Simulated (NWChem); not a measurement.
## CH2ClI (charge +1): single-point calculation (part 1 of 3)

- system: CH2ClI, charge +1, multiplicity 2
- method: HF/3-21G, UHF (NWChem 7.3.0)

The geometry is that of the parent species in another charge or spin state. The geometry comes from this level: PBE0-D4/def2-TZVP.

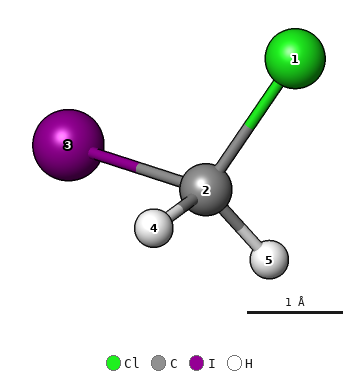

**Figure 1.** The structure (ball-and-stick view, seen at a tilt; atoms are numbered from 1 in the order of the input).

## Key numbers

| quantity | value |
| --- | --- |
| outcome | converged |
| total energy | −7383.057181 hartree |
| basis functions | 57 |
| ⟨S²⟩ | 0.757 |
| SCF solution under orbital rotations | stable |
| hardware | 1 thread of Intel Xeon @ 2.50GHz (Skylake/Cascade Lake), 12 GiB of memory available, shared host |
| wall time | 48 s |
| peak memory | 0.1 GiB |

## The input
```
START calc
TITLE "CH2ClI energy"
memory 2200 mb
charge 1

GEOMETRY noautosym nocenter noautoz
  load format xyz calc.xyz
END

BASIS "ao basis" spherical bse
  Cl library 3-21G
  C library 3-21G
  I library 3-21G
  H library 3-21G
END

SCF
  doublet
  uhf
  thresh 1e-08
  maxiter 80
END

TASK scf energy
```

## File calc.xyz
```
5
CH2ClI energy
Cl    -1.482060     0.193760     0.868050
C     -0.060630     0.102140    -0.155090
I      1.553870    -1.000400     0.702870
H      0.310770     1.105040    -0.335830
H     -0.321930    -0.400540    -1.080000
```

Run as:
```bash
nwchem calc.nw > calc.out
```

## The program's output
```
Northwest Computational Chemistry Package (NWChem) 7.3.0
             --------------------------------------------------------

           Job information
           ---------------

    nwchem branch   = 7.3.0
    use scalapack   = T
    input           = calc.nw
    prefix          = calc.
    data base       = ./calc.db
    status          = startup
    nproc           =        1

           Memory information
           ------------------

    heap     =     72089598 doubles =      550.0 Mbytes
    stack    =     72089595 doubles =      550.0 Mbytes
    global   =    144179200 doubles =     1100.0 Mbytes (distinct from heap & stack)
    total    =    288358393 doubles =     2200.0 Mbytes
    verify   = yes
    hardfail = no

           Directory information
           ---------------------

  0 permanent = .
  0 scratch   = .

                                NWChem Input Module
                                -------------------

                                   CH2ClI energy
                                   -------------

 Scaling coordinates for geometry "geometry" by  1.889725989
 (inverse scale =  0.529177249)

                             Geometry "geometry" -> ""
                             -------------------------

 Output coordinates in angstroms (scale by  1.889725989 to convert to a.u.)

  No.       Tag          Charge          X              Y              Z
 ---- ---------------- ---------- -------------- -------------- --------------
    1 Cl                  17.0000    -1.48206000     0.19376000     0.86805000
    2 C                    6.0000    -0.06063000     0.10214000    -0.15509000
    3 I                   53.0000     1.55387000    -1.00040000     0.70287000
    4 H                    1.0000     0.31077000     1.10504000    -0.33583000
    5 H                    1.0000    -0.32193000    -0.40054000    -1.08000000

      Atomic Mass
      -----------

      Cl                34.968850
      C                 12.000000
      I                126.900400
      H                  1.007825

 Effective nuclear repulsion energy (a.u.)     290.4984511441

            Nuclear Dipole moment (a.u.)
            ----------------------------
        X                 Y               Z
 ---------------- ---------------- ----------------
   107.3083737204   -91.4815217236    93.8486869832

            XYZ format geometry
            -------------------
     5
 geometry
 Cl                   -1.48206000     0.19376000     0.86805000
 C                    -0.06063000     0.10214000    -0.15509000
 I                     1.55387000    -1.00040000     0.70287000
 H                     0.31077000     1.10504000    -0.33583000
 H                    -0.32193000    -0.40054000    -1.08000000

 ==============================================================================
                                internuclear distances
 ------------------------------------------------------------------------------
       center one      |      center two      | atomic units |  angstroms
 ------------------------------------------------------------------------------
    2 C                |   1 Cl               |     3.31413  |     1.75376
    3 I                |   2 C                |     4.03460  |     2.13502
    4 H                |   2 C                |     2.04965  |     1.08463
    5 H                |   2 C                |     2.04965  |     1.08463
 ------------------------------------------------------------------------------
                         number of included internuclear distances:          4
 ==============================================================================

 ==============================================================================
                                 internuclear angles
 ------------------------------------------------------------------------------
        center 1       |       center 2       |       center 3       |  degrees
 ------------------------------------------------------------------------------
    1 Cl               |   2 C                |   3 I                |   113.92
    1 Cl               |   2 C                |   4 H                |   109.05
    1 Cl               |   2 C                |   5 H                |   109.05
    3 I                |   2 C                |   4 H                |   106.59
    3 I                |   2 C                |   5 H                |   106.59
    4 H                |   2 C                |   5 H                |   111.65
 ------------------------------------------------------------------------------
                            number of included internuclear angles:          6
 ==============================================================================

                      Basis "ao basis" -> "" (spherical)
                      -----
  [basis functions not shown]

 Summary of "ao basis" -> "" (spherical)
 ------------------------------------------------------------------------------
       Tag                 Description            Shells   Functions and Types
 ---------------- ------------------------------  ------  ---------------------
 Cl                          3-21G                   7       13   4s3p
 C                           3-21G                   5        9   3s2p
 I                           3-21G                  13       31   6s5p2d
 H                           3-21G                   2        2   2s

                                 NWChem SCF Module
                                 -----------------

                                   CH2ClI energy

  ao basis        = "ao basis"
  functions       =    57
  atoms           =     5
  alpha electrons =    39
  beta  electrons =    38
  charge          =   1.00
  wavefunction    = UHF
  input vectors   = atomic
  output vectors  = ./calc.movecs
  use symmetry    = F
  symmetry adapt  = F

 Summary of "ao basis" -> "ao basis" (spherical)
 ------------------------------------------------------------------------------
       Tag                 Description            Shells   Functions and Types
 ---------------- ------------------------------  ------  ---------------------
 Cl                          3-21G                   7       13   4s3p
 C                           3-21G                   5        9   3s2p
 I                           3-21G                  13       31   6s5p2d
 H                           3-21G                   2        2   2s

 Forming initial guess at       0.0s

      Superposition of Atomic Density Guess
      -------------------------------------

 Sum of atomic energies:       -7383.05213143

 Renormalizing density from      78.00 to     77

      Non-variational initial energy
      ------------------------------

 Total energy =   -7324.340086
 1-e energy   =  -10602.606242
 2-e energy   =    2987.767705
 HOMO         =      -0.616886
 LUMO         =      -0.299793

 Starting SCF solution at       0.3s

 ----------------------------------------------
         Quadratically convergent UHF

 Convergence threshold     :          1.000E-08
 Maximum no. of iterations :           80
 Integral*density screening:          1.000E-10
 ----------------------------------------------

              iter       energy          gnorm     gmax       time
             ----- ------------------- --------- --------- --------
                 1    -7382.7368964153  1.20D+00  3.03D-01      0.7
  Setting level-shift to   2.03 to force positive preconditioner
                 2    -7382.9685177892  4.28D-01  7.42D-02      1.3
                 3    -7382.9963180505  2.98D-02  1.07D-02      3.2
  ga_iter_lsolve: convergence stagnant ... aborting solve

 Disabled NR: increased maxiter to  90

                 4    -7382.9966258678  1.02D-02  2.93D-03      5.1
                 5    -7382.9966624126  6.27D-03  1.79D-03      5.5
                 6    -7383.0036214089  3.22D-01  1.28D-01     10.2
                 7    -7383.0036713652  3.33D-01  1.34D-01     15.3
                 8    -7383.0381023689  1.95D-01  8.07D-02     15.6
                 9    -7383.0526711498  9.56D-02  2.31D-02     16.3
                10    -7383.0557071718  5.87D-02  1.50D-02     17.0
                11    -7383.0568786587  2.84D-02  7.14D-03     17.6
                12    -7383.0571171202  1.57D-02  3.08D-03     18.3
                13    -7383.0571653427  7.00D-03  2.08D-03     18.7
                14    -7383.0571790538  2.98D-03  7.85D-04     19.4
                15    -7383.0571808974  1.03D-03  2.08D-04     20.0
                16    -7383.0571811448  5.63D-04  1.54D-04     20.7
                17    -7383.0571812081  2.19D-04  6.78D-05     21.1
                18    -7383.0571812288  1.61D-04  4.42D-05     21.7
                19    -7383.0571812358  7.07D-05  2.32D-05     22.4
                20    -7383.0571812369  3.37D-05  9.88D-06     22.8
                21    -7383.0571812373  2.52D-05  6.75D-06     23.4
                22    -7383.0571812375  1.16D-05  2.97D-06     24.1
                23    -7383.0571812375  4.22D-06  1.26D-06     24.5
                24    -7383.0571812375  2.89D-06  8.39D-07     25.1
                25    -7383.0571812375  1.50D-06  4.18D-07     25.8
                26    -7383.0571812375  1.06D-06  2.91D-07     26.5
                27    -7383.0571812375  4.18D-07  1.33D-07     27.2
                28    -7383.0571812375  2.48D-07  7.52D-08     27.9
                29    -7383.0571812375  2.21D-07  7.47D-08     28.6
                30    -7383.0571812375  3.54D-07  7.25D-08     30.3
                31    -7383.0571812375  1.01D-06  2.87D-07     32.6
                32    -7383.0571812375  7.80D-07  2.29D-07     34.0
                33    -7383.0571812375  6.30D-07  1.43D-07     34.7
                34    -7383.0571812376  3.08D-07  8.54D-08     35.3
                35    -7383.0571812375  1.35D-07  2.20D-08     36.0
                36    -7383.0571812376  5.10D-08  1.20D-08     36.4
                37    -7383.0571812376  2.88D-08  5.32D-09     37.1
                38    -7383.0571812376  1.04D-08  2.85D-09     37.7
                39    -7383.0571812375  1.35D-08  2.83D-09     38.4
                40    -7383.0571812375  1.94D-08  4.32D-09     39.8
                41    -7383.0571812376  3.42D-08  6.52D-09     41.5
                42    -7383.0571812376  4.20D-08  9.27D-09     42.2
                43    -7383.0571812375  1.02D-07  2.49D-08     43.5
                44    -7383.0571812375  2.97D-08  6.44D-09     44.2
                45    -7383.0571812375  3.77D-08  8.91D-09     44.9
                46    -7383.0571812375  1.17D-08  2.15D-09     45.6
                47    -7383.0571812376  2.24D-08  5.30D-09     46.2
                48    -7383.0571812375  6.85D-09  1.63D-09     46.9

       Final UHF  results
       ------------------

         Total SCF energy =  -7383.057181237542
      One electron energy = -10719.261854863034
      Two electron energy =   3045.706222481388
 Nuclear repulsion energy =    290.498451144105

                       Sz =      0.5000
                 Sz(Sz+1) =      0.7500
                      S^2 =      0.7571

        Time for solution =     46.6s

          Final alpha eigenvalues
          -----------------------

              1
    1 *********
    2 -180.3756
    3 -168.6202
    4 -168.6174
    5 -168.6162
    6 -104.3048
    7  -38.1458
    8  -33.0403
    9  -33.0350
   10  -33.0308
   11  -24.4890
   12  -24.4886
   13  -24.4846
   14  -24.4824
   15  -24.4817
   16  -11.5154
   17  -10.7013
   18   -8.1650
   19   -8.1597
   20   -8.1596
   21   -7.5769
   22   -5.7142
   23   -5.7022
   24   -5.6900
   25   -2.7543
   26   -2.7531
   27   -2.7403
   28   -2.7336
   29   -2.7311
   30   -1.3766
   31   -1.2141
   32   -1.0837
   33   -0.8916
   34   -0.7986
   35   -0.7598
   36   -0.7076
   37   -0.6599
   38   -0.6408
   39   -0.6305
   40   -0.1509
   41    0.0089
   42    0.0721
   43    0.0909
   44    0.2660
   45    0.2956
   46    0.3215
   47    0.3317
   48    0.5690
   49    0.6178

          Final beta eigenvalues
          ----------------------

              1
    1 *********
    2 -180.3738
    3 -168.6161
    4 -168.6153
    5 -168.6134
    6 -104.3049
    7  -38.1426
    8  -33.0328
    9  -33.0297
   10  -33.0291
   11  -24.4857
   12  -24.4854
   13  -24.4816
   14  -24.4815
   15  -24.4803
   16  -11.5171
   17  -10.7015
   18   -8.1650
   19   -8.1602
   20   -8.1597
   21   -7.5676
   22   -5.6975
   23   -5.6905
   24   -5.6863
   25   -2.7435
   26   -2.7426
   27   -2.7306
   28   -2.7302
   29   -2.7265
   30   -1.3763
   31   -1.1798
   32   -1.0337
   33   -0.8806
   34   -0.7960
   35   -0.7517
   36   -0.6417
   37   -0.6399
   38   -0.6203
   39   -0.3085
   40   -0.1413
   41    0.0072
   42    0.0725
   43    0.0923
   44    0.2841
   45    0.3299
   46    0.3423
   47    0.3497
   48    0.5695
   49    0.6188

                    UHF Final Alpha Molecular Orbital Analysis
                    ------------------------------------------

 Vector   29  Occ=1.000000D+00  E=-2.731140D+00
              MO Center=  1.6D+00, -1.0D+00,  7.0D-01, r^2= 2.7D-01
   Bfn.  Coefficient  Atom+Function         Bfn.  Coefficient  Atom+Function
  ----- ------------  ---------------      ----- ------------  ---------------
    52      0.833431  3 I  d  1              51      0.530892  3 I  d  0
    47     -0.320847  3 I  d  1              49      0.286909  3 I  d -2
    46     -0.204375  3 I  d  0              50     -0.168658  3 I  d -1
    53      0.167398  3 I  d  2

 Vector   30  Occ=1.000000D+00  E=-1.376566D+00
              MO Center= -7.2D-01,  9.5D-02,  4.2D-01, r^2= 1.5D+00
   Bfn.  Coefficient  Atom+Function         Bfn.  Coefficient  Atom+Function
  ----- ------------  ---------------      ----- ------------  ---------------
     6      0.447843  1 Cl s                 19      0.430506  2 C  s
     2     -0.342394  1 Cl s                 10      0.263422  1 Cl s

 Vector   31  Occ=1.000000D+00  E=-1.214111D+00
              MO Center=  4.6D-01, -4.4D-01,  4.9D-01, r^2= 3.0D+00
   Bfn.  Coefficient  Atom+Function         Bfn.  Coefficient  Atom+Function
  ----- ------------  ---------------      ----- ------------  ---------------
    36      0.441537  3 I  s                 32     -0.361874  3 I  s
    40     -0.342396  3 I  s                  6      0.316091  1 Cl s
    10      0.294646  1 Cl s                 19     -0.270578  2 C  s
     2     -0.250220  1 Cl s                 28     -0.191152  3 I  s

 Vector   32  Occ=1.000000D+00  E=-1.083677D+00
              MO Center=  3.5D-01, -2.5D-01,  2.0D-01, r^2= 3.3D+00
   Bfn.  Coefficient  Atom+Function         Bfn.  Coefficient  Atom+Function
  ----- ------------  ---------------      ----- ------------  ---------------
    19      0.506772  2 C  s                 40     -0.371598  3 I  s
    36      0.365159  3 I  s                 32     -0.306878  3 I  s
    10     -0.252501  1 Cl s                  6     -0.230864  1 Cl s
     2      0.180972  1 Cl s                 28     -0.157502  3 I  s

 Vector   33  Occ=1.000000D+00  E=-8.916089D-01
              MO Center= -4.5D-02,  1.2D-01, -2.1D-01, r^2= 1.6D+00
   Bfn.  Coefficient  Atom+Function         Bfn.  Coefficient  Atom+Function
  ----- ------------  ---------------      ----- ------------  ---------------
    21      0.322495  2 C  py                17      0.319850  2 C  py
    54      0.192457  4 H  s                 56     -0.192457  5 H  s
    22      0.159399  2 C  pz                18      0.158093  2 C  pz

 Vector   34  Occ=1.000000D+00  E=-7.985744D-01
              MO Center= -1.9D-01, -7.8D-02,  3.2D-01, r^2= 3.2D+00
   Bfn.  Coefficient  Atom+Function         Bfn.  Coefficient  Atom+Function
  ----- ------------  ---------------      ----- ------------  ---------------
    22      0.318935  2 C  pz                 7      0.303279  1 Cl px
    37      0.279271  3 I  px                18      0.273404  2 C  pz
    10     -0.239396  1 Cl s                 33      0.217378  3 I  px
    19      0.172154  2 C  s                 40     -0.153927  3 I  s

 Vector   35  Occ=1.000000D+00  E=-7.597964D-01
              MO Center= -3.7D-02, -2.8D-01,  6.0D-01, r^2= 3.7D+00
   Bfn.  Coefficient  Atom+Function         Bfn.  Coefficient  Atom+Function
  ----- ------------  ---------------      ----- ------------  ---------------
    20      0.324494  2 C  px                 9      0.315340  1 Cl pz
    16      0.249724  2 C  px                10      0.244764  1 Cl s
    37      0.235936  3 I  px                39      0.223006  3 I  pz
    38     -0.209372  3 I  py                33      0.185260  3 I  px
     7     -0.178708  1 Cl px                40     -0.176640  3 I  s
```
